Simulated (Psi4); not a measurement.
# CH3FSZn (SMILES C[S][Zn][F]): the HOMO–LUMO gap, rung by rung

The species is CH3FSZn (7 atoms), meant as a singlet with charge 0. SMILES: `C[S][Zn][F]`. The shape was relaxed beforehand at PBE0/def2-TZVP.

Each level gives the HOMO–LUMO gap (eV). The values are calculated.

```json
{"level": "PBE-D4/def2-TZVPP (density fitting)", "kind": "GGA", "program": "Psi4", "value (eV)": "3.84", "CPU time": "35 s"}
{"level": "r2SCAN-D4/def2-TZVPP (density fitting)", "kind": "meta-GGA", "program": "Psi4", "value (eV)": "4.38", "CPU time": "76 s"}
{"level": "B3LYP-D4/def2-TZVPP (density fitting)", "kind": "global hybrid", "program": "Psi4", "value (eV)": "5.37", "CPU time": "34 s"}
{"level": "PBE0-D4/def2-TZVPP (density fitting)", "kind": "global hybrid", "program": "Psi4", "value (eV)": "5.92", "CPU time": "35 s"}
{"level": "wB97M-V/def2-TZVPP (density fitting)", "kind": "range-separated hybrid", "program": "Psi4", "value (eV)": "9.80", "CPU time": "86 s"}
```

The values span 3.84 to 9.80 eV. Orbital gaps aren't excitation energies; they tend to grow with the share of exact exchange. CPU times are rough (shared hosts): they show what a rung costs within a factor of a few.

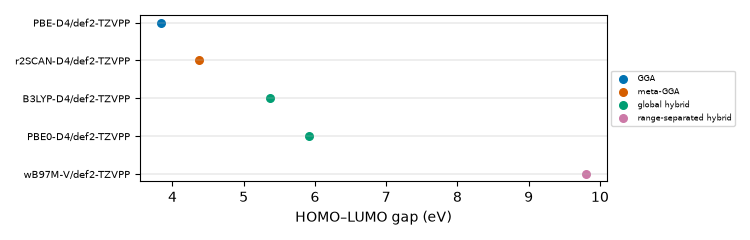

The values of the table, level by level.

Hardware for the timed runs behind this: 2 threads of Intel Xeon 6975P-C (Granite Rapids). The machines were shared with other jobs.
